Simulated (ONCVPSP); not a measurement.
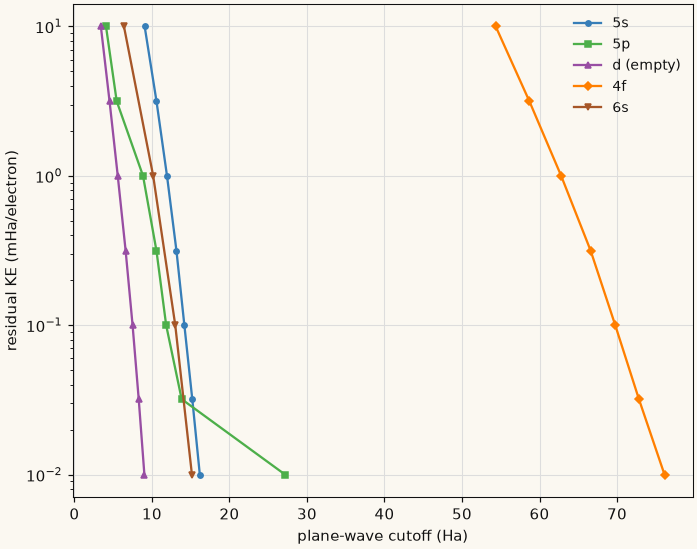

Residual kinetic energy of the pseudo-waves (the first of each channel, and further valence shells) beyond the plane-wave cutoff, as the generator prints it.

Promethium, optimised norm-conserving Vanderbilt (ONCV), made with ONCVPSP 4.0.1 (PBE, non-relativistic). Core [Kr] 4d10, reference 4f5 5s2 5p6 6s2. Waves: 5s+6s: rc 2.20 bohr, ncon 3, nbas 6, qcut 6 1/bohr, 2 projectors; 5p: rc 2.10 bohr, ncon 3, nbas 7, qcut 5.2 1/bohr, 1 projector; d scattering state at 0.35 Ha: rc 2.05 bohr, ncon 3, nbas 7, qcut 5 1/bohr, 2 projectors, debl 2.6 Ha; 4f: rc 1.55 bohr, ncon 4, nbas 8, qcut 13.1 1/bohr, 3 projectors, debl 2.4 Ha. Local part: polynomial inside 1.40 bohr (lpopt 5, dvloc0 2 Ha). Core correction: none.

In the d channel the program set the typed energies aside and used 0.050, 2.650 Ha.

> Which cutoffs does the potential need for its occupied states?

63 Ha for 1 mHa and 70 Ha for 0.1 mHa per electron. The first is set by 4f.

> Read the cutoffs for an error of 1 mHa per electron.

4f: 63 Ha; 5s: 12 Ha; 6s: 10 Ha; 5p: 8.8 Ha; d (empty): 5.6 Ha.

> Which wave is the hardest at 1 mHa per electron, and which settings govern it?

4f, with rc = 1.55 bohr and qcut = 13.1 1/bohr. The optimisation minimises, but can't always remove, the kinetic energy above qcut²/2 = 85.8 Ha, and a larger rc would as a rule soften the wave at some cost in transferability.

The ONCVPSP run behind this took 14 s (wall time) on one thread (processor not recorded).
